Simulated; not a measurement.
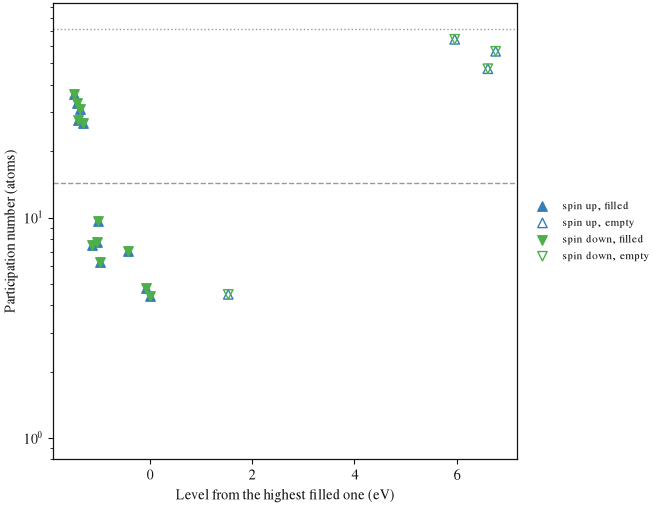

Levels near the gap of a 72-atom cell against the number of atoms over which each spreads (dotted: all atoms; dashed: a fifth of them). Host SiO₂ with Ag on a site of Si.

Structure: Si₂₃AgO₄₈ (defect cell), 72 atoms in the cell, cell charge −1 e.

DFT, r2SCAN, PAW, plane waves, one k point, (0.25, 0.25, 0.25), 500 eV cutoff, Fermi-Dirac smearing of 0.01 eV.

Which of these levels are localised (under the dashed line)?

16 of the 32 levels shown spread over less than a fifth of the cell; the most localised are −0.08 eV (spin up, filled, over about 5 atoms, mostly O), −0.08 eV (spin down, filled, over about 5 atoms, mostly O), 0.00 eV (spin down, filled, over about 4 atoms, mostly O), 0.00 eV (spin up, filled, over about 4 atoms, mostly O), 1.53 eV (spin up, empty, over about 4 atoms, mostly O) and 1.53 eV (spin down, empty, over about 4 atoms, mostly O).

How far apart are the highest filled and the lowest empty level?

The lowest empty level lies 1.53 eV above the highest filled one.

One k point in a finite cell, so levels carry errors of tenths of an eV.

Timing: a run of the r2SCAN single point behind this (72 atoms in its input) took 5.6 s on one NVIDIA GB200 GPU, with 8 threads of Arm Neoverse V2. The host was shared with other jobs. The program was a development build.
